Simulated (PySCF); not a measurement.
Input

```
{"job": {"kind": "uv", "xc": "CAM-B3LYP", "basis": "def2-SVPD", "ip": true, "nstates": 10}, "charge": 0, "multiplicity": 1}
Ag    -0.009515     0.010929    -0.776417
C      0.003646     0.000126     1.177265
O      0.020743    -0.019942     2.304775
F     -0.014864     0.008887    -2.705623
```

Command:

```sh
OMP_NUM_THREADS=1 python probes_run.py task.json out
```

Geometry: PBE0-D3(BJ)/def2-SVP; core potentials replace the inner electrons of Ag.

Method: CAM-B3LYP/def2-SVPD, SCF density, gas phase, scalar-relativistic core potentials on the heavy atoms (PySCF 2.14.0).

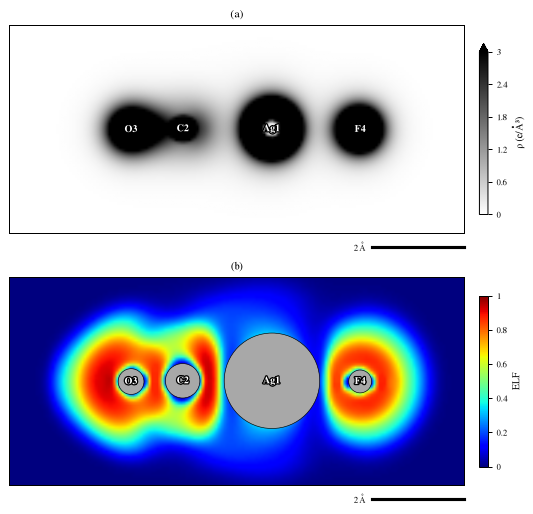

CAgFO. (a) electron density; (b) ELF on a plane that holds the molecular axis. Grey discs cover the atomic cores in the ELF map.

**What do the fields say about this system?**

The plane passes through Ag, C, O and F nuclei.
C–O (1.13 Å): the density is about 4.1 e/Å³ at the midpoint; the ELF peaks at about 0.85 between the atoms: a short, multiple covalent bond.
Ag–F (1.93 Å): ρ at the midpoint is about 0.8 e/Å³; the ELF peaks at about 0.85 in the valence shell of F, 0.6 Å from its nucleus, and drops to about 0.15 between the two atoms.
C–Ag (1.95 Å): the density is about 0.93 e/Å³ at the midpoint; the ELF peaks at about 0.90 in the valence shell of C, 0.5 Å from its nucleus, and is about 0.20 at the midpoint.
The ELF also peaks beside O3, away from the bonds: lone-pair regions.

The TDDFT CAM-B3LYP/def2-SVPD run behind this (4 atoms in its input) took 26 s on one thread (processor not recorded).
